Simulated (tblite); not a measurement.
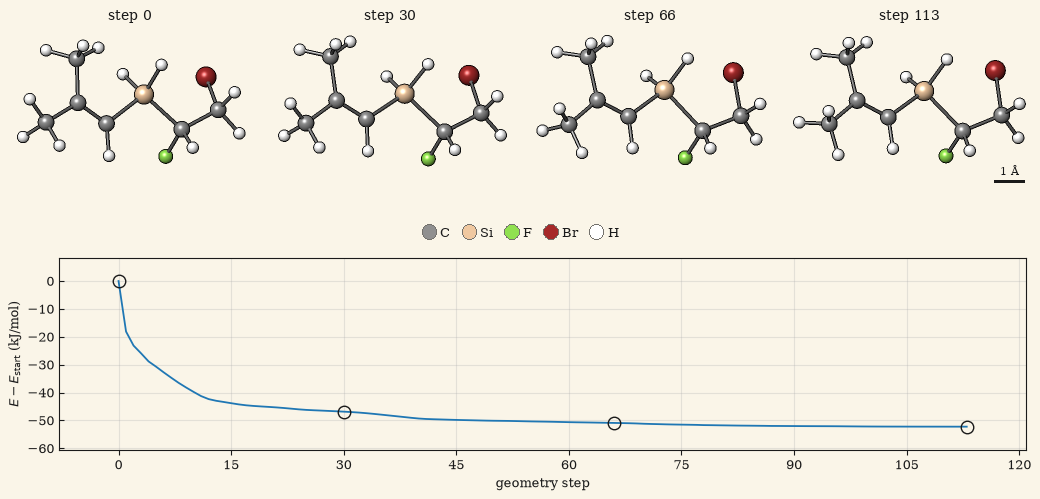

Frames of a relaxation of C$_{6}$H$_{12}$BrFSi, marked on the history of the run. A ball-and-stick model, seen at a tilt.

Level of theory: GFN2-xTB geometry optimisation, gas phase (tblite 0.8.0). 

> What happens along the run?

The atom that moves furthest after the best rigid fit is an H atom (0.90 Å). By element the largest moves are H 0.90 Å, Br 0.51 Å, C 0.33 Å, Si 0.20 Å, F 0.08 Å. Some distances before and after: Br–Si 3.497 → 3.343 Å, C–Si 1.838 → 1.930 Å, C–H 1.127 → 1.089 Å, Br–C 1.920 → 1.950 Å. Bond angles that change, for instance: C–C–Si 116.3° → 125.6°, C–C–H 123.5° → 117.2°, C–Si–H 107.5° → 113.5°. Among other motions, groups turn about C–C by about 45°. The energy falls by 52.2 kJ/mol in 113 geometry steps. Cost: 1.2 s on 1 thread of Arm Neoverse V1, with other jobs on the host. From step 0 to 30: an H atom moves most (0.36 Å), energy −46.8 kJ/mol. From step 30 to 66: an H atom moves most (0.41 Å), energy −4.04 kJ/mol. From step 66 to 113: an H atom moves most (0.40 Å), energy −1.34 kJ/mol.

```json
{"step": "0", "E − E(0), kJ/mol": "0.00"}
{"step": "1", "E − E(0), kJ/mol": "-18.12"}
{"step": "2", "E − E(0), kJ/mol": "-23.14"}
{"step": "3", "E − E(0), kJ/mol": "-25.92"}
{"step": "4", "E − E(0), kJ/mol": "-28.82"}
{"step": "5", "E − E(0), kJ/mol": "-30.71"}
{"step": "6", "E − E(0), kJ/mol": "-32.72"}
{"step": "7", "E − E(0), kJ/mol": "-34.63"}
{"step": "8", "E − E(0), kJ/mol": "-36.50"}
{"step": "9", "E − E(0), kJ/mol": "-38.17"}
{"step": "10", "E − E(0), kJ/mol": "-39.76"}
{"step": "15", "E − E(0), kJ/mol": "-43.80"}
{"step": "21", "E − E(0), kJ/mol": "-45.31"}
{"step": "26", "E − E(0), kJ/mol": "-46.34"}
{"step": "32", "E − E(0), kJ/mol": "-47.16"}
{"step": "37", "E − E(0), kJ/mol": "-48.47"}
{"step": "43", "E − E(0), kJ/mol": "-49.64"}
{"step": "48", "E − E(0), kJ/mol": "-49.99"}
{"step": "53", "E − E(0), kJ/mol": "-50.22"}
{"step": "59", "E − E(0), kJ/mol": "-50.54"}
{"step": "64", "E − E(0), kJ/mol": "-50.79"}
{"step": "70", "E − E(0), kJ/mol": "-51.18"}
{"step": "75", "E − E(0), kJ/mol": "-51.49"}
{"step": "80", "E − E(0), kJ/mol": "-51.73"}
{"step": "86", "E − E(0), kJ/mol": "-51.92"}
{"step": "91", "E − E(0), kJ/mol": "-52.02"}
{"step": "97", "E − E(0), kJ/mol": "-52.10"}
{"step": "102", "E − E(0), kJ/mol": "-52.18"}
{"step": "108", "E − E(0), kJ/mol": "-52.21"}
{"step": "113", "E − E(0), kJ/mol": "-52.22"}
```
